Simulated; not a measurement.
# Single-point calculation of YSe2

- system: YSe2 (Fm-3m, 3 atoms in the cell)
- method: DFT, PBE, plane waves, PAW, no spin polarisation

The structure was built on a prototype by a generator; it need not be a known phase. Some settings of this run were made unusual or wrong on purpose. Figures and captions count atoms from 1; the log counts them from 0 in places.

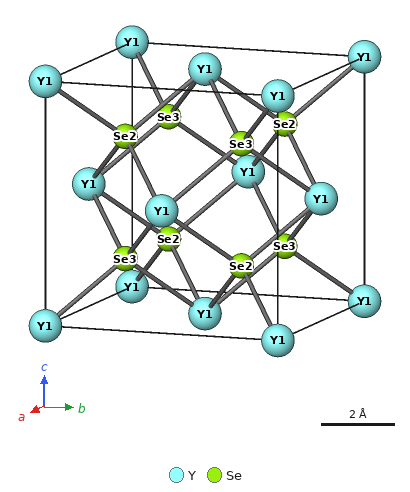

The structure as given in the input (ball-and-stick view of the cell 4 times as large as that of the calculation, set on its symmetry axes, seen slightly off an axis; atoms are numbered from 1 in the order of the input).

### The input
```yaml
crystal:
  lattice:
    - [0.0, 3.4294106005, 3.4294106005]
    - [3.4294106005, 0.0, 3.4294106005]
    - [3.4294106005, 3.4294106005, 0.0]
  atoms:
    - { symbol: "Y", position: [0.0, 0.0, 0.0] }
    - { symbol: Se, position: [0.25, 0.25, 0.25] }
    - { symbol: Se, position: [0.75, 0.75, 0.75] }
basis:
  ecutwfc: 420
  ecutrho_ratio: 4
kpoints:
  mp_grid: { grid: [1, 1, 1] }
hamiltonian:
  xc: pbe
scf:
  occupations: { method: gaussian, width: 0.05 }
  max_iter: 80
output:
  forces: true
  stress: true
```

Run on 2 threads of Arm Neoverse V2, 24 GiB of memory available, shared host.

Launched with:
```bash
dft run input.yaml --threads 2 --pin off --max-ram 2662MiB --backend cpu --events-out ev --progress --plain --runs-dir out
```

### The program's output
```
Engine: dft, aarch64-unknown-linux-gnu
Pseudopotentials: kind: paw
Pseudopotential: Y, paw, valence charge 11, recommended cutoff 420 eV (normal), Y.paw
Pseudopotential: Se, paw, valence charge 16, recommended cutoff 420 eV (normal), Se.paw
Functional definition: PBE
  parameter kappa = 0.804
  parameter beta = 0.06672455060314922
  exchange = pbe_x(kappa = kappa, mu = beta*pi^2/3)
  correlation = pbe_c(beta = beta)
Crystal: 3 atoms, lattice volume = 80.666 Å³
Basis set: ecut = 420 eV, 1591 PW (Γ), exchange–correlation on 72×72×72 points (8 copies of the dense FFT grid, shifted against one another)
Bands: 26, of which v1, the nominal top of the filled ones, is band 22 counted from 1 (21 counted from 0)
Symmetry: 48 space group operations
Space group: Fm-3m (ITA 225), of the structure as read, at distance tolerance 4.3e-5 Å
k-points: 1
Non-local potential: Y, projectors of the file, l = 0: 3, l = 1: 2, l = 2: 2, l = 3: 1
Non-local potential: Se, projectors of the file, l = 0: 2, l = 1: 2, l = 2: 3, l = 3: 1
PAW form: soft (Blöchl's): semilocal exchange-correlation on the pseudo side does not see the compensation charge
PAW one-centre angular grid: Y, 590 points (default); XC on 64 Gauss nodes
PAW one-centre angular grid: Se, 590 points (default); XC on 64 Gauss nodes
Initial density: superposition of atomic densities (neutral atoms: chi_scale 0, normalization atom), corrected by the library's trained network
Initial wavefunctions: pseudopotential atomic-orbital guess
Functional: x = pbe(κ = 0.804, μ = 0.2195149727645171), c = pbe(β = 0.06672455060314922)
SCF iter   1: F=—  HF=-14787.659169 eV  |F-HF|=—  |Δ(HF+E_count)|=         —  Δρ=1.98e-2  dr2=5.32e-1  ethr=1.77e-3  ⟨swp⟩=6.0  Hψ=99  notcnv=0
preconditioner: auto → LDOS  [insulator: Δε(μ)=2.195 eV  Ē_g=7.894 eV  σ=0.050 eV  W_gap=0.83  n_scr=14 (ndim 8)  ℏωp=16.0 eV  f_vac=0.076  D(μ)=42.40/eV (n_scr^D=1242)  ε∞_Penn≈5.1  β→1.0]
SCF iter   2: F=—  HF=-14787.552684 eV  |F-HF|=—  |Δ(HF+E_count)|=   1.06e-1  Δρ=1.30e-2  dr2=2.21e-1  ethr=1.24e-3  ⟨swp⟩=2.0  Hψ=38  notcnv=0
SCF iter   3: F=—  HF=-14787.593254 eV  |F-HF|=—  |Δ(HF+E_count)|=   4.06e-2  Δρ=8.04e-3  dr2=9.44e-2  ethr=5.15e-4  ⟨swp⟩=3.0  Hψ=52  notcnv=0
SCF iter   4: F=—  HF=-14787.586427 eV  |F-HF|=—  |Δ(HF+E_count)|=   6.83e-3  Δρ=4.96e-3  dr2=3.03e-2  ethr=2.20e-4  ⟨swp⟩=2.0  Hψ=52  notcnv=0
SCF iter   5: F=—  HF=-14787.586975 eV  |F-HF|=—  |Δ(HF+E_count)|=   5.48e-4  Δρ=2.69e-3  dr2=9.55e-3  ethr=7.04e-5  ⟨swp⟩=3.0  Hψ=52  notcnv=0
SCF iter   6: F=—  HF=-14787.588368 eV  |F-HF|=—  |Δ(HF+E_count)|=   1.39e-3  Δρ=1.09e-3  dr2=1.40e-3  ethr=2.22e-5  ⟨swp⟩=3.0  Hψ=52  notcnv=0
SCF iter   7: F=—  HF=-14787.590031 eV  |F-HF|=—  |Δ(HF+E_count)|=   1.66e-3  Δρ=2.16e-4  dr2=4.50e-5  ethr=3.25e-6  ⟨swp⟩=2.0  Hψ=41  notcnv=0
SCF iter   8: F=—  HF=-14787.590182 eV  |F-HF|=—  |Δ(HF+E_count)|=   1.51e-4  Δρ=4.93e-5  dr2=1.15e-6  ethr=1.05e-7  ⟨swp⟩=2.0  Hψ=34  notcnv=0
SCF iter   9: F=-14787.590188 eV  HF=-14787.590188 eV  |F-HF|=3.02e-7  |Δ(HF+E_count)|=   5.52e-6  Δρ=1.10e-5  dr2=5.56e-8  ethr=2.33e-10  ⟨swp⟩=3.0  Hψ=106  notcnv=0
SCF 1 converged in 9 iterations: F = -14787.590188 eV  dr2 = 5.56e-8
  greatest PAW one-centre occupation: 1.000 electrons in one spin orbital (limit 2), on the Se atom at site 2 (counted from 0), in its partial waves of l = 2
```

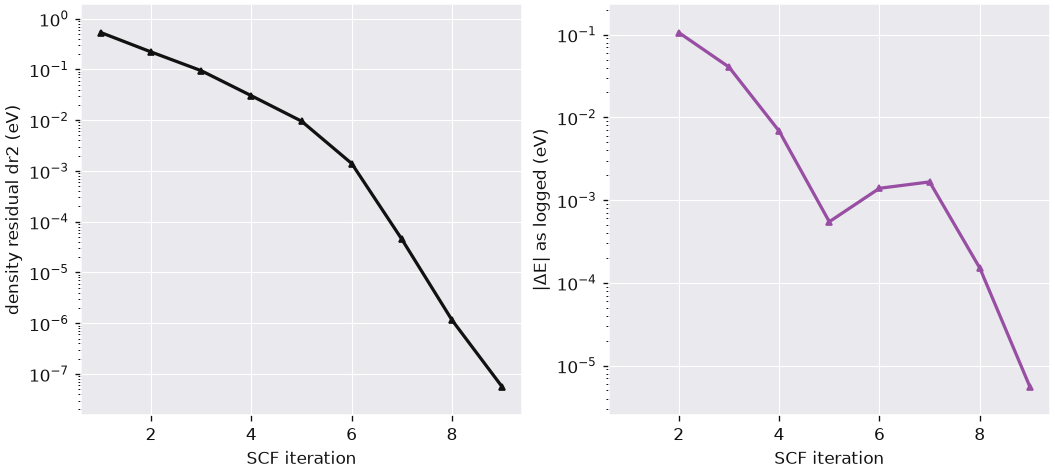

Convergence of the self-consistent field: density residual dr2 and size of the energy change against the SCF iteration. The residual falls at every step.

```
SCF converged after 9 iterations
Free energy (F): -14787.590188 eV
Harris-Foulkes:  -14787.590188 eV  (|F-HF|=3.02e-7)
Internal energy: -14787.537187 eV  (E = F + TS)
E sigma→0 (E₀):  -14787.563687 eV
Entropy (-TS):   -0.053001 eV (-17.667 meV/atom)
Fermi energy:    8.743682 eV
--- Per-component energies (eV) ---
  E_band       = -844.780283
  E_kinetic    = 551.594850
  E_local      = -5635.892228  (includes V_loc(G=0)·N_el)
  E_nonlocal   = -1145.725797
  E_hartree    = 2697.658394
  E_xc         = -385.122368
  E_vxc        = -399.797411  (∫ρ·V_xc dr)
  E_paw        = -6645.226879  (= ΣΔE_a)
  E_vpaw       = 389.728443  (= ΣTr[D̂ρ^β])
  E_aug_tail   = -0.001215  (compensation charges beyond the density's cutoff)
  E_ewald      = -4224.821943
  E_smearing   = -0.053001  (= −TS)
  E_closure    = -0.000000  (closes the sum)
  Σ components = -14787.590188   (vs F -14787.590188, Δ=0.00e0)
--- Forces (eV/Å), atoms counted from 1 ---
  atom   1  Y      0.00000000     0.00000000     0.00000000
  atom   2  Se     0.00000000     0.00000000    -0.00000000
  atom   3  Se     0.00000000     0.00000000     0.00000000
  max |Σ_I F_I| component: 4.52e-25 eV/Å
--- Stress (GPa, compression-positive) ---
        5.106534       0.000000      -0.000000
       -0.000000       5.106534      -0.000000
       -0.000000      -0.000000       5.106534
  P = ⅓ Tr σ = 5.1065 GPa (51.065 kbar)
```

### Outcome

```csv
quantity,value
outcome,converged
space group (tolerance 0.01 Å),Fm-3m (225)
electrons treated,43
free energy,−14787.5902 eV
Fermi energy,8.744 eV
pressure,5.11 GPa
largest force (length of the vector),under 0.001 eV/Å
peak memory,0.3 GiB
```

### Diagnosis

This input holds a deliberate fault: one k-point for a small cell (`kpoints.mp_grid.grid`). One point cannot sample the zone of a small cell. The program still converged, but the numbers can't be taken as results for the intended system.

The run behind this (3 atoms in its input) took 0.48 s (wall time) on 2 threads of Arm Neoverse V2. The machine was shared, so the time is rough. The program was a development build.
